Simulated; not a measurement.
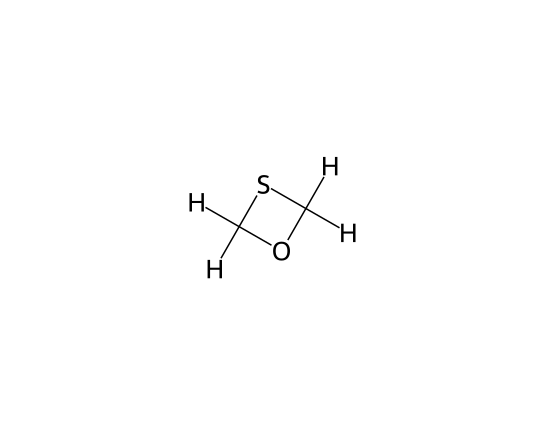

2D structure.

> Write the SMILES.

C1OCS1

> Give the formula, hydrogens included.

C2H4OS.

> An optimisation with PBE0-D4/def2-TZVP gave a structure of which point group?

C2v.

More results for the same structure follow; atom numbers are the same in all pictures, views and colours differ. Computed geometry: PBE0-D4/def2-TZVP optimisation.

Electronic properties

Method: RKS BHLYP-D4/def2-TZVPP.

Computed properties:

- HOMO energy (Kohn–Sham orbital): −7.79 eV
- LUMO energy (Kohn–Sham orbital): 0.66 eV
- HOMO–LUMO gap: 8.44 eV
- dispersion correction: −16.6 kJ/mol

Charges

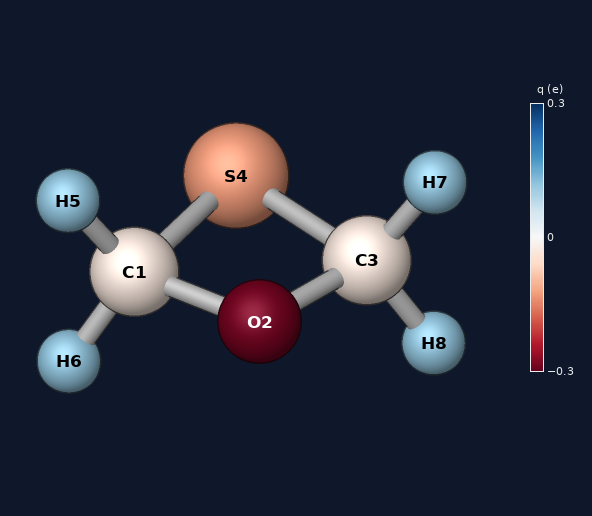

Atoms are coloured by their Mulliken charges. Properties computed with RKS PBE0-D4/def2-TZVP.

Give the Mulliken charges atom by atom.

```csv
atom,value (e)
C1,−0.03
O2,−0.29
C3,−0.03
S4,−0.13
H5,0.12
H6,0.12
H7,0.12
H8,0.12
```

Thermal motion

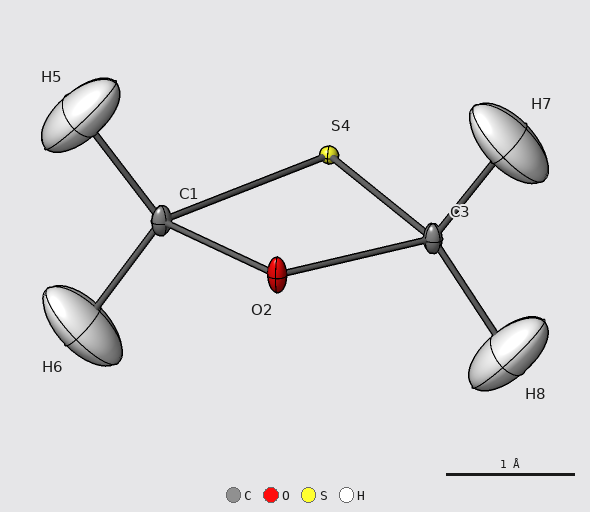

Displacement ellipsoids at the 50 % level, enlarged 1.5 times, from the internal vibrations of the free molecule (harmonic, no overall translation or rotation; no half-axis is drawn under 0.075 Å). Vibrations computed with RKS PBE0-D4/def2-TZVP. Temperature: 0 K (zero-point motion alone).

> Which atom moves most?

H6, H8, with U_eq = 0.0170 Å².

> Does H8 move more along its bond or across it?

Across it: the root-mean-square amplitude is 0.087 Å along the bond and up to 0.174 Å across, since bending and torsion are softer than stretching.

List U_eq and the three principal root-mean-square amplitudes for each kind of atom. Atoms whose distances differ by more than 0.02 Å in this geometry are listed apart.

```tsv
atom	U_eq (Å²)	rms amplitudes (Å)
C1, C3	0.0018	0.032, 0.036, 0.054
O2	0.0019	0.022, 0.032, 0.065
S4	0.00037	0.014, 0.020, 0.022
H5, H7	0.0170	0.081, 0.120, 0.173
H6, H8	0.0170	0.081, 0.120, 0.174
```

Mulliken values depend strongly on the basis set and can even reverse the polarity of a bond.

Wall time of the runs with 8 atoms in the input: BHLYP-D4/def2-TZVPP single point, 1.8 s; PBE0-D4/def2-TZVP relaxation, 11 s; PBE0-D4/def2-TZVP vibrational analysis, 35 s. They ran on 2 threads of Intel Xeon Platinum 8581C. Launch command: `dft run in.yaml --threads 2 --pin off --events-out ev --progress --plain --max-ram 4352MiB`. This isn't a like-for-like benchmark. The hosts were shared, and the program was a development build.
